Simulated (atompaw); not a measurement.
# Cadmium: generating and testing a PAW (atompaw) potential

Aim: build the potential from the settings below, then test how well it stands in for the atom: scattering, ghost states and the plane-wave cutoff that it needs.

The numbers are computed with atompaw 4.2.0.5 (PBE, scalar-relativistic, spin-unpolarised reference atom).

## 1. The atom and the settings

The settings as typed:

- element: cadmium (Cd, Z = 48)
- type: PAW
- frozen core: [Kr]
- valence charge: 12
- reference configuration: 4d10 5s0.5 5p0 (charge +1.5)
- partial waves: 5s (bound): rc 2.90 bohr; 5s channel at 0.6 Ry: rc 2.90 bohr; 5p (bound, empty): rc 2.90 bohr; 5p channel at 2.25 Ry: rc 2.90 bohr; 4d (bound): rc 2.90 bohr; 4d channel at 1.3 Ry: rc 1.25 bohr
- local potential: bessel scheme, radius 2.60 bohr
- core correction: smooth core density matched at 2.40 bohr
- augmentation charge: besselshape compensation charge, radius 2.50 bohr; PAW radius 2.90 bohr; waves and projectors: custom polynom2 7 10 vanderbiltortho

The nodes and maxima of the atom's own shells, from an earlier all-electron run, set the scale for the radii.

All-electron outer shells of the reference configuration (PBE, scalar-relativistic, ld1.x):

| shell | level (eV) | outermost node (bohr) | outermost maximum (bohr) |
| --- | --- | --- | --- |
| 4s | -119.65 | 0.43 | 0.79 |
| 4p | -80.73 | 0.43 | 0.84 |
| 4d | -25.35 | 0.42 | 0.98 |
| 5s | -17.10 | 1.06 | 2.18 |
| 5p | -10.90 | 1.18 | 2.73 |

## 2. The generation run

Contents of Cd.input:

```
Cd 48
GGA-PBE scalarrelativistic loggrid 1500 logderivrange -4 5 226
5 5 4 0 0 0
5 0 0.5
5 1 0
0 0 0
c
c
c
c
v
c
c
c
v
c
v
2
2.90 2.50 2.60 2.40
y
0.6
n
y
2.25
n
y
1.3
n
custom polynom2 7 10 vanderbiltortho besselshape
bessel
2.90
2.90
2.90
2.90
2.90
1.25
PWSCFOUT
UPFDX 0.0125d0 UPFXMIN -7.d0 UPFZMESH 48.d0
END
```

Command:

```bash
$ atompaw < Cd.input > Cd.log
```

Output in the file Cd (summary file):

```text
 Completed calculations for Cd (AE)

 Exchange-correlation type: GGA, Perdew-Burke-Ernzerhof

 Radial integration grid is logarithmic 
 r0 =   1.8068677E-04 h =   8.6729650E-03   n =      1500 rmax =   8.0000000E+01

 Scalar relativistic calculation

 AEatom converged in  24 iterations
   nz     =  48.00
   delta  =       8.957042511221E-16

 All Electron Orbital energies:         
  n  l      occupancy      energy
  1  0      2.0000000E+00 -1.9506204E+03
  2  0      2.0000000E+00 -2.9044181E+02
  3  0      2.0000000E+00 -5.4948916E+01
  4  0      2.0000000E+00 -8.7944320E+00
  5  0      5.0000000E-01 -1.2567626E+00
  2  1      6.0000000E+00 -2.6070888E+02
  3  1      6.0000000E+00 -4.5195676E+01
  4  1      6.0000000E+00 -5.9332315E+00
  5  1      0.0000000E+00 -8.0129388E-01
  3  2      1.0000000E+01 -2.9934029E+01
  4  2      1.0000000E+01 -1.8633154E+00

 Total energy
   Total                    :   -11188.07275058808591

 ---
 Completed calculations for Cd (SC)

 Exchange-correlation type: GGA, Perdew-Burke-Ernzerhof

 Radial integration grid is logarithmic 
 r0 =   1.8068677E-04 h =   8.6729650E-03   n =      1500 rmax =   8.0000000E+01

 Scalar relativistic calculation

 SCatom converged in   3 iterations
   nz     =  48.00
   delta  =       1.116015462307E-17

 Valence Electron Orbital energies:         
  n  l      occupancy      energy
   5  0      5.0000000E-01 -1.2567626E+00
   5  1      0.0000000E+00 -8.0129387E-01
   4  2      1.0000000E+01 -1.8633154E+00

 Total energy
   Total                    :   -11188.07275058837695
   Valence                  :     -380.58984878720526

 PAW parameters: 
       lmax =            2
         rc =    2.9121575588226625     
        irc =         1118
   rc_shape =    2.5129163583949334     
    rc_vloc =    2.6016302973195047     
    rc_core =    2.4062655057471973     
   Vloc: truncated form - Vps(r)=A.sin(qr)/r for r<rc
   Projector type: improved polynomial pseudization + Vanderbilt ortho.
   Bessel compensation charge shape zeroed at   2.5129E+00

 Number of basis functions     6
 No.   n  nodes  l      Energy         Cp coeff         Occ
  1    5    4    0   -0.1256763E+01  0.5979104E+01  0.5000000E+00
  2  999    5    0    0.6000000E+00  0.7644840E+00  0.0000000E+00
  3    5    3    1   -0.8012939E+00  0.2561551E+01  0.0000000E+00
  4  999    4    1    0.2250000E+01  0.4580291E+00  0.0000000E+00
  5    4    1    2   -0.1863315E+01 -0.4579547E+01  0.1000000E+02
  6  999    2    2    0.1300000E+01 -0.3836362E+00  0.0000000E+00

 Eigenvalues of overlap operator (in the basis of projectors):
    1        6.27621926E-01
    2        7.46529527E-01
    3        2.21345820E+00
    4        1.39529682E+01
    5        2.76823474E+01
    6        1.43699699E+04

 Orbital leakage outside PAW augmentation regions
   orb  is_core?  %out_of_sphere
   1 0    T           0.00
   2 0    T          -0.00
   3 0    T          -0.00
   4 0    T           0.00
   5 0    F          30.55
   2 1    T          -0.00
   3 1    T           0.00
   4 1    T           0.02
   5 1    F          55.67
   3 2    T           0.00
   4 2    F           1.38

 Summary of PAW energies
   Total valence energy     :   -380.58789467290381
   Smooth energy            :      5.20915379459604
   One center               :   -385.79704846749985
   Smooth kinetic           :      1.95884203673402
   Vloc energy              :      0.20971734399845
   Smooth exch-corr         :     -0.70002317990767
   One-center xc            :   -307.25616170169570
```

Wall time 1.5 s (1 thread of Intel Xeon 6975P-C, shared host).

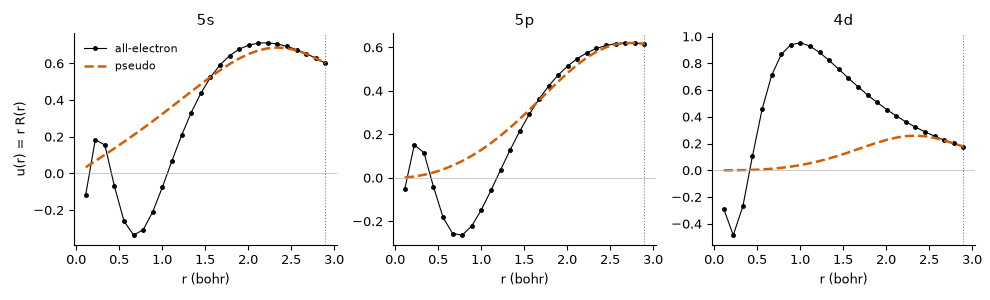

Bound waves of the atom and their pseudo partners (5s, 5p, 4d), with the matching radii dotted. The curves join 26 sampled radii, too few to resolve the innermost nodes.

## 3. Scattering by logarithmic derivatives

Taken from the files of the generation run. The phase is arctan(r·u′/u) with u = r·R, unwrapped, with energies in Ry. A pole is an energy at which the radial function vanishes at the test radius. The pseudo phase is shifted by a multiple of π to meet the all-electron one at the reference energy. Levels narrower than the energy grid can be missing from the poles. The last column is the largest difference on the grid between −1 and +1 Ry.

| channel | radius (bohr) | reference (Ry) | poles AE | poles PS | window around the reference with phases within 0.05 rad (Ry) | largest difference near zero (rad) |
| --- | --- | --- | --- | --- | --- | --- |
| s | 2.91 | -1.26 | -0.24 | -0.24, 3.90 | below 2.1 | 0.000 |
| p | 2.91 | -0.80 | 0.80 | 0.80 | below 3.6 | 0.000 |
| d | 2.91 | -1.86 | -1.79, 2.75 | -1.79, 2.88 | below 0.0 | 0.073 |

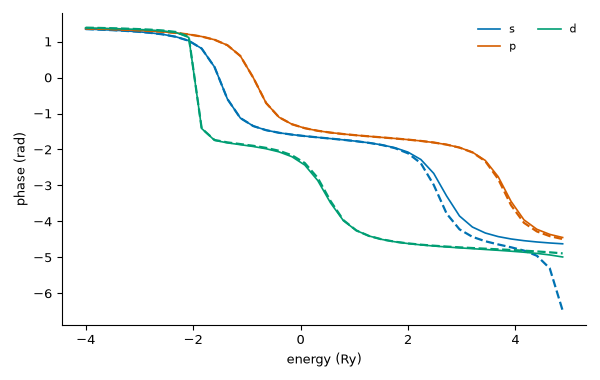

Phases by channel: all-electron solid, pseudo dashed.

## 4. Plane-wave convergence, by spherical Bessel functions

This step uses the generator's waves and projectors in a separate script. Basis: spherical Bessel functions vanishing at 20 bohr, q² up to the cutoff; potential fixed at the reference.

All-electron valence levels (Ry): 5s -1.2568, 5p -0.8013, 4d -1.8633. The lowest levels of each channel (Ry) by cutoff; the last column sums, over occupied levels, occupation times the distance from the level at 400 Ry. A positive value at high cutoff is not a bound level.

```
cutoff (Ry)     s #1     p #1     d #1     f #1  Σ f·Δε (mRy)
          8  -1.2547  -0.7995  -1.8529  -0.1569         105.5
         10  -1.2552  -0.8005  -1.8565  -0.1569          69.3
         15  -1.2564  -0.8009  -1.8614  -0.1569          19.4
         18  -1.2565  -0.8011  -1.8617  -0.1569          16.8
         21  -1.2566  -0.8012  -1.8623  -0.1569           9.8
         25  -1.2567  -0.8012  -1.8628  -0.1569           4.7
         30  -1.2567  -0.8013  -1.8629  -0.1569           3.9
         40  -1.2568  -0.8013  -1.8632  -0.1569           1.2
         45  -1.2568  -0.8013  -1.8632  -0.1569           1.2
         50  -1.2568  -0.8013  -1.8633  -0.1569           0.6
         55  -1.2568  -0.8013  -1.8633  -0.1569           0.5
         60  -1.2568  -0.8013  -1.8633  -0.1569           0.5
        400  -1.2568  -0.8013  -1.8633  -0.1569           0.0
```

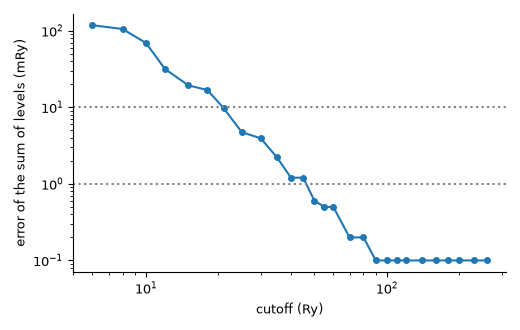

Occupation-weighted error of the valence levels against the cutoff; the dotted lines mark 10 and 1 mRy.

The sum stays within 10 mRy from 21 Ry and within 1 mRy from 50 Ry. The sum leaves out empty levels, which can need more. Ghost test: no level below the all-electron spectrum of its channel (s, p, d, f tested).

## 5. What came out

| quantity | value |
| --- | --- |
| cutoffs for 10 and 1 mRy, occupied levels | 21 Ry and 50 Ry |
| bound ghosts | none found |
| largest phase difference near zero energy, channels read | 0.073 rad |
| lowest eigenvalue of the overlap (Bessel basis) | 0.806 (s) |
| share of valence orbitals outside the PAW sphere | 5s 31 %, 5p 56 %, 4d 1 % |
| UPF file | written |

In words: It counts as soft on the atom at that tolerance, with 21 Ry needed at the looser tolerance. The slowest occupied level is 4d: taken alone it needs 21 Ry to come within 1 mRy, against 12 Ry for 5s. No bound ghost shows below the valence levels. Near zero energy the largest phase difference among the channels read is 0.07 rad, in the d channel.
